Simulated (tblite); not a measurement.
# Molecular dynamics of C3H9As

C3H9As (trimethyl arsine), computed with GFN2-xTB Langevin dynamics, gas phase (tblite 0.8.0).

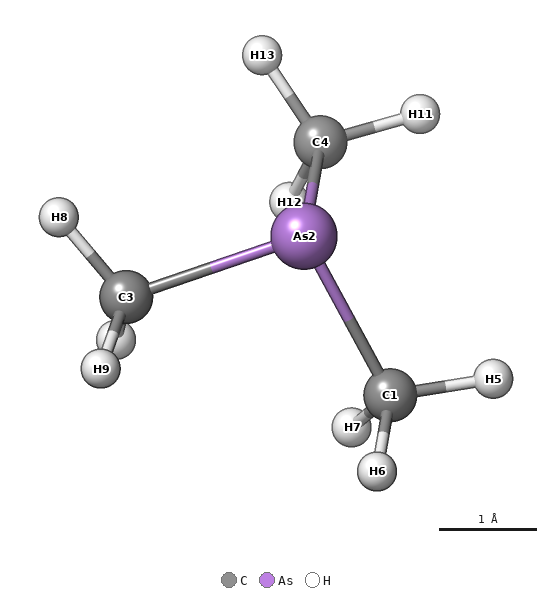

**Figure 1.** The structure as given in the input (ball-and-stick view, seen at a tilt; atoms are numbered from 1 in the order of the input). Bond lengths as drawn: As–C 1.97 Å and C–H 1.09 Å.

## Input file
```
{"job": {"dt": 1.5, "steps": 8000, "equilibration": 400, "friction": 0.005, "h_mass": 4.0, "temperature": 500, "xc": "GFN2-xTB", "basis": "xTB", "kind": "md"}, "charge": 0, "multiplicity": 1}
C     -0.284846     1.674605    -0.279181
As     0.014666    -0.028522    -1.232648
C     -1.309986    -1.086486    -0.220176
C      1.593371    -0.592178    -0.188996
H      0.489273     2.394631    -0.541080
H     -1.248014     2.099382    -0.558777
H     -0.269789     1.522114     0.798949
H     -1.197330    -2.146615    -0.443139
H     -2.320553    -0.790032    -0.497858
H     -1.185085    -0.939703     0.851617
H      2.454876     0.022656    -0.446139
H      1.403793    -0.498663     0.879297
H      1.842072    -1.629243    -0.410243
```

The first line tells a small driver script what to run in tblite; the rest is the geometry in Å.

Launch command:
```bash
OMP_NUM_THREADS=1 python <driver script> task.json out
```

## What the program printed
```
t/fs     T/K   E - E0/eV
     0.0    464.2    -0.0000
   525.0    511.2     0.9417
  1050.0    569.9     0.7630
  1575.0    408.9     0.7433
  2100.0    393.4     0.9370
  2625.0    565.2     0.7696
  3150.0    337.3     0.7576
  3675.0    566.1     0.6562
  4200.0    583.8     1.0511
  4725.0    517.7     0.5801
  5250.0    463.4     0.8882
  5775.0    475.9     0.7392
  6300.0    491.4     0.5352
  6825.0    510.8     0.6285
  7350.0    505.5     0.7312
  7875.0    548.7     0.6711
  8400.0    390.3     1.1568
  8925.0    518.0     0.8742
  9450.0    414.1     1.0269
  9975.0    722.5     0.5789
 10500.0    284.3     0.7386
 11025.0    293.9     0.7928
 11550.0    446.2     0.5787
 12075.0    386.7     0.5330
 12600.0    371.4     0.9207
```

## Trajectory as extended XYZ (Å, eV, eV/Å), 8 of the 25 frames kept, from step=0 to step=8400
```
13
Properties=species:S:1:pos:R:3:forces:R:3 step=0 time_fs=0.0 energy=-363.52824 temperature=464.2
C    -0.2848    1.6746   -0.2792    0.0000  -0.0020  -0.0010
As    0.0147   -0.0285   -1.2326    0.0020  -0.0020   0.0000
C    -1.3100   -1.0865   -0.2202   -0.0030   0.0010   0.0010
C     1.5934   -0.5922   -0.1890    0.0010   0.0010   0.0020
H     0.4893    2.3946   -0.5411   -0.0010   0.0000   0.0000
H    -1.2480    2.0994   -0.5588    0.0010   0.0000   0.0000
H    -0.2698    1.5221    0.7989   -0.0010  -0.0010   0.0000
H    -1.1973   -2.1466   -0.4431    0.0020   0.0010  -0.0010
H    -2.3206   -0.7900   -0.4979   -0.0020   0.0000   0.0000
H    -1.1851   -0.9397    0.8516    0.0020   0.0010   0.0000
H     2.4549    0.0227   -0.4461    0.0000  -0.0010   0.0000
H     1.4038   -0.4987    0.8793    0.0000   0.0000  -0.0010
H     1.8421   -1.6292   -0.4102   -0.0010   0.0010  -0.0010
13
Properties=species:S:1:pos:R:3:forces:R:3 step=1050 time_fs=1575.0 energy=-362.78495 temperature=408.9
C    -1.6157    1.8719    1.7367   -0.1590   0.7910   0.1080
As    0.2126    1.1334    1.9387   -0.2580   0.3950   1.3680
C     0.2294   -0.3500    0.6459    0.0450   0.3870   0.1290
C    -0.5101    0.0969    3.4634    5.0510   0.6170   1.5020
H    -2.0193    2.7547    2.3097    0.9500  -0.9330  -0.2800
H    -1.6952    2.1079    0.7159   -0.1430   0.8210  -1.5490
H    -2.2948    1.0631    1.8351   -0.7150  -0.7750   0.5240
H     0.6390    0.0545   -0.2709   -0.1860   0.0240  -0.4560
H    -0.8182   -0.6576    0.5018    0.7390  -0.5290  -0.0310
H     0.9887   -1.0929    0.9703   -1.0300   0.0940  -0.0190
H     0.3268   -0.5948    3.8591   -0.9220   0.7910  -0.4610
H    -0.7412    0.7216    4.3022   -0.1440   0.5960   0.3450
H    -1.2803   -0.4986    3.2784   -3.2290  -2.2770  -1.1800
13
Properties=species:S:1:pos:R:3:forces:R:3 step=2450 time_fs=3675.0 energy=-362.87200 temperature=566.1
C     0.2601   -0.1683    2.8781   -1.0070   0.3870   1.7700
As    0.1745    1.8825    2.7315   -1.2940  -1.0160   0.8200
C     2.0793    2.1871    2.8912   -1.2110   2.4250   0.0260
C    -0.3691    2.0929    4.6719    2.1540  -2.3570   0.1800
H     1.0097   -0.4582    3.6889   -1.1300   0.3160  -0.8980
H    -0.8089   -0.5937    3.1239    2.0270   0.7230  -0.4160
H     0.5987   -0.5566    1.9517    0.1650  -0.4500  -0.7410
H     2.2924    3.1113    3.4519   -0.2150  -0.0680  -0.1460
H     2.3395    2.3935    1.8809    1.0380  -0.3000  -0.6790
H     2.5464    1.4324    3.4019    1.3200  -1.8880   0.6040
H    -0.9585    2.9020    4.9439   -1.2060   1.2300   0.1240
H    -0.8265    1.1044    4.9720    0.2670   1.2180  -0.1510
H     0.5943    2.1992    5.2582   -0.9080  -0.2200  -0.4930
13
Properties=species:S:1:pos:R:3:forces:R:3 step=3500 time_fs=5250.0 energy=-362.64008 temperature=463.4
C     2.8802    1.6781    3.7256    1.1280  -0.8910  -1.9440
As    1.0564    2.4120    3.5486   -0.8720  -0.9640   0.3200
C     0.2859    0.5167    3.2842   -0.6690   0.6490   2.0090
C     1.2292    2.8911    1.6394   -2.2090   2.3740   1.6660
H     3.6853    2.3106    3.2474   -0.8500  -0.3730   0.6890
H     3.2072    1.3410    4.6847   -0.0290   0.5490   0.9810
H     2.9349    0.6880    3.1737   -0.1450   1.0480  -0.0320
H     1.1499   -0.0380    3.6656   -0.7590  -0.4970  -0.4790
H    -0.0056    0.3458    2.2758    0.2650  -0.2300  -0.6890
H    -0.6400    0.2568    3.9118    1.3220   0.5450  -0.6100
H     0.2903    3.1767    1.0732    1.1130   0.2170   0.9560
H     1.9926    3.6356    1.7710    0.0000   0.8370  -0.8320
H     1.6119    2.0989    1.1812    1.7040  -3.2630  -2.0350
13
Properties=species:S:1:pos:R:3:forces:R:3 step=4900 time_fs=7350.0 energy=-362.79701 temperature=505.5
C    -0.6044    4.2465    4.8415   -0.4070  -1.3330  -0.3630
As   -0.8225    2.4145    4.2735    0.8030  -1.4770  -0.1700
C    -2.2108    1.9174    5.5415    0.2520  -0.5030   0.6540
C     0.8122    1.6424    5.2411   -0.3410  -0.4590   1.6920
H    -0.5067    4.3094    5.8731    0.4940   0.1550   1.8400
H     0.2556    4.4917    4.3168    1.6580   1.1950  -0.6230
H    -1.4137    4.8452    4.5646   -1.1990   0.9420  -0.6860
H    -1.9105    2.3264    6.5570   -0.9670  -0.2720  -1.1280
H    -2.2543    0.8091    5.6321   -0.1450   0.6900  -0.0410
H    -3.1460    2.2769    5.0649    0.3220  -0.0870   1.0200
H     1.0953    2.2597    6.1806   -0.8100  -1.1990  -1.0790
H     0.8640    0.4976    5.4295   -0.7820   1.8350   0.1270
H     1.6562    1.7544    4.6295    1.1210   0.5130  -1.2430
13
Properties=species:S:1:pos:R:3:forces:R:3 step=5950 time_fs=8925.0 energy=-362.65406 temperature=518.0
C    -1.3314    1.3852    7.9307   -1.0810  -1.4820   1.1570
As   -0.2190   -0.0690    7.2805    0.4320   0.1760  -0.9770
C     1.3524    0.3069    8.4386    0.3570  -0.9240  -2.5140
C     0.3613    1.0218    5.6378    1.3730  -2.4610   1.3420
H    -1.1440    1.4383    9.0187   -0.5650   0.0370  -0.3580
H    -1.0197    2.3040    7.5062   -0.3680   0.7460  -0.4340
H    -2.3876    1.0191    7.7267    0.9980   1.2380   0.3100
H     1.6882   -0.6122    8.8754    0.4730  -0.5670  -0.0130
H     1.1982    0.9555    9.2233   -0.3850   1.6500   1.2760
H     2.0566    0.6790    7.6654    0.1450  -0.1550   1.0880
H     0.1416    2.0053    5.7060   -1.8710   2.8700   0.0660
H     1.4260    1.1362    5.6185    1.1940  -0.7760   0.0940
H     0.1102    0.5489    4.7333   -0.7010  -0.3540  -1.0370
13
Properties=species:S:1:pos:R:3:forces:R:3 step=7350 time_fs=11025.0 energy=-362.73541 temperature=293.9
C     1.3056    3.7364    5.8052   -0.8720  -0.1500  -1.9650
As    1.0294    1.7282    5.7506    0.9820   0.6980  -0.1500
C     2.9966    1.1729    5.6213   -1.7850   1.2680   4.0290
C     0.7858    1.6814    3.7785    0.4510   0.7500   0.5370
H     1.7214    4.0870    4.8243   -0.1660  -0.4260   0.6950
H     0.3398    4.2679    5.8865    0.3880  -0.3460   0.2770
H     1.9765    4.0494    6.5475    0.6320   0.2870   1.1470
H     2.8792    0.1587    5.3909    0.8000  -1.3060   0.2280
H     3.5456    1.5786    6.5569   -0.7640  -1.5740  -1.1020
H     3.3511    1.7439    4.8831    1.4320   1.7060  -3.0650
H     1.1492    2.6023    3.3129   -0.5330   0.1650   0.2290
H     1.3462    0.9435    3.2532    0.0760  -1.0740  -0.0180
H    -0.2684    1.5454    3.7028   -0.6410   0.0000  -0.8440
13
Properties=species:S:1:pos:R:3:forces:R:3 step=8400 time_fs=12600.0 energy=-362.60756 temperature=371.4
C     0.2725    3.5931    7.1271    0.2530   1.1320  -0.3920
As    1.3326    2.9362    5.5445    1.1050   0.9220   0.4110
C     0.6328    4.1041    4.0045   -0.5550   0.3250   0.0410
C     0.4013    1.2226    5.3151   -1.0340   0.8340   0.4150
H    -0.1889    4.4594    6.6539   -0.2780   0.2210   0.2800
H    -0.5110    2.9380    7.4250   -0.4920  -0.6640   0.1230
H     0.7470    3.9726    8.0518    0.3020  -0.4120  -0.6980
H     0.5719    3.3911    3.1801   -0.5620   0.1550  -0.0270
H     1.4013    4.7886    3.6838    0.9690   0.0420   0.2140
H    -0.2211    4.8505    4.0327    0.2500  -1.5720   0.4050
H     0.1926    1.1219    4.2355    0.2420  -0.7010   0.7180
H     0.8655    0.3910    5.8867   -0.1730   0.4730  -0.9600
H    -0.5327    1.4907    5.8443   -0.0280  -0.7560  -0.5290
```

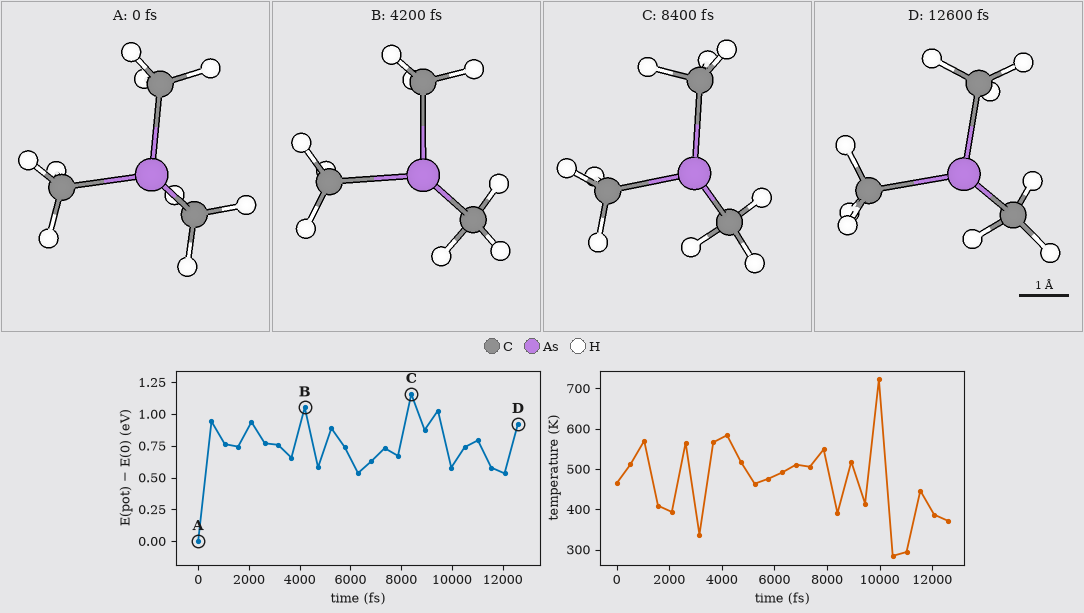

**Figure 2.** Frames of the molecular dynamics (ball-and-stick, seen at a tilt) above the curves, on which the letters mark them. The trajectory kept here has 25 frames over 12600 fs. The temperature starts at 464 K, ranges from 284 to 722 K and averages 453 K over the second half. The potential energy ends 0.921 eV above its first value. After an unweighted best fit of the last frame on the first, the root-mean-square displacement is 1.42 Å.

## Summary

```csv
quantity,value
outcome,finished
mean temperature over the second half,453 K
trajectory,"25 frames kept, 12600 fs"
hardware,"1 CPU thread, shared host"
wall time,25 s
peak memory,0.38 GiB
```

Hardware: one thread of Arm Neoverse V2. The machine was shared with other jobs.
